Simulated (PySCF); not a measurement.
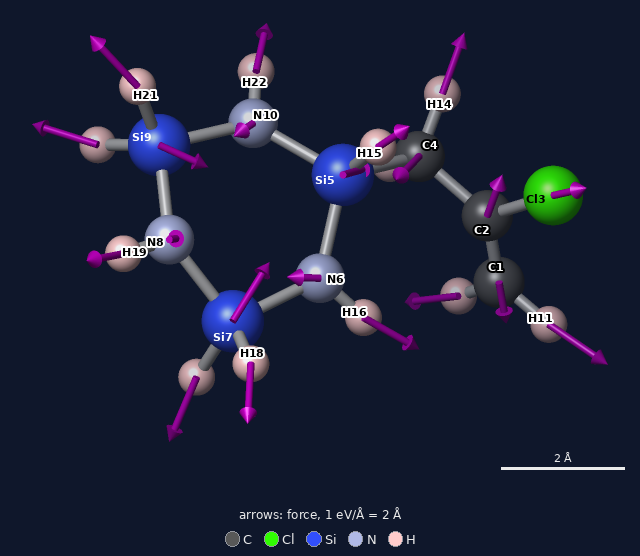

Starting geometry of C3H12ClN3Si3 with the computed forces as purple arrows. Style: ball-and-stick. Shown at a tilt.

The start comes from GFN2-xTB.

All numbers below come from PBE0-D3(BJ)/def2-SVP geometry optimisation, gas phase (PySCF 2.14.0, density-fitted response routines). 

### Is this structure relaxed? If not, where do the atoms go?

It isn't relaxed: the largest force vector, on an H atom, is 0.65 eV/Å. The final displacements have little in common with the starting forces (cosine between the two patterns 0.13). The largest move after the best rigid fit is that of an H atom, 0.51 Å. By element the largest moves are H 0.51 Å, Cl 0.19 Å, C 0.13 Å, N 0.09 Å, Si 0.08 Å. Among the contacts that change: H–Si 1.470 → 1.499 Å, N–Si 1.723 → 1.746 Å, C–H 1.076 → 1.092 Å, C–H 1.088 → 1.102 Å. Among the angles between lasting bonds that change: H–Si–H 111.6° → 107.0°, Si–N–H 116.5° → 120.4°, Si–C–H 111.1° → 107.3°. Among other motions, torsion angles change about N–Si by about 20°. The energy falls by 20.1 kJ/mol in 18 geometry steps. The run took about 25 core-minutes on a shared host.
